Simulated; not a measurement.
Appearance energy of a fragment ion: SiH(OH)2(SiH3) → [SiH3]+ + SiH(OH)2 + e⁻

Species: SiH(OH)2(SiH3), singlet; [SiH3]+ `[SiH3+]`, singlet; SiH(OH)2, doublet. 

Shapes, held fixed at every level: PBE0-D4/def2-TZVP. Flexible molecules stand in one conformer, not always the lowest. Programs: an electronic-structure code. Electronic energies: no zero-point or thermal term.

```tsv
level	kind	ΔE (eV)	less CCSD(T)/CBS estimate	core time (sum over the molecules)
HF/def2-TZVPP	Hartree–Fock	+10.11	-1.48	–
PBE-D4/def2-TZVPP	GGA	+11.52	-0.07	20 s
B3LYP-D4/def2-TZVPP	global hybrid	+11.49	-0.10	31 s
BHLYP-D4/def2-TZVPP	global hybrid	+11.40	-0.19	23 s
r2SCAN0-D4/def2-TZVPP	global hybrid	+11.54	-0.05	36 s
B2PLYP/def2-TZVPP	double hybrid	+11.31	-0.28	36 s
CCSD(T)/CBS estimate	coupled cluster or CI	+11.59	0.00	5.9 min
```

The highest level, CCSD(T)/CBS estimate, gives ΔE = +11.59 eV; the levels span +10.11 to +11.59. The column of differences is taken from that level and isn't an error. No measured value is set beside it here. Open shells run unrestricted unless RO is named. The CBS estimate extrapolates MP2 from def2-TZVPP and def2-QZVPP and adds CCSD(T) − MP2 in the triple-zeta set, cores frozen. The onset seen in experiment also holds zero-point changes and kinetic shifts. Core time is wall time times threads, on shared x86 and Arm servers, and rough.

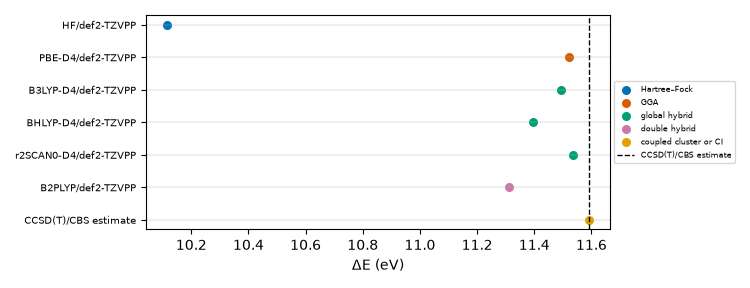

The values of the table, level by level.

Run times: 21 of the runs behind this (inputs of 4 to 10 atoms) took 0.25 s to 2.3 min of wall time each (median 6 s), on 2 threads of AMD EPYC 7R13 (where recorded), plus one NVIDIA H100 GPU for 2 of the runs. Some hosts and some GPUs were shared, and the program was a development build.
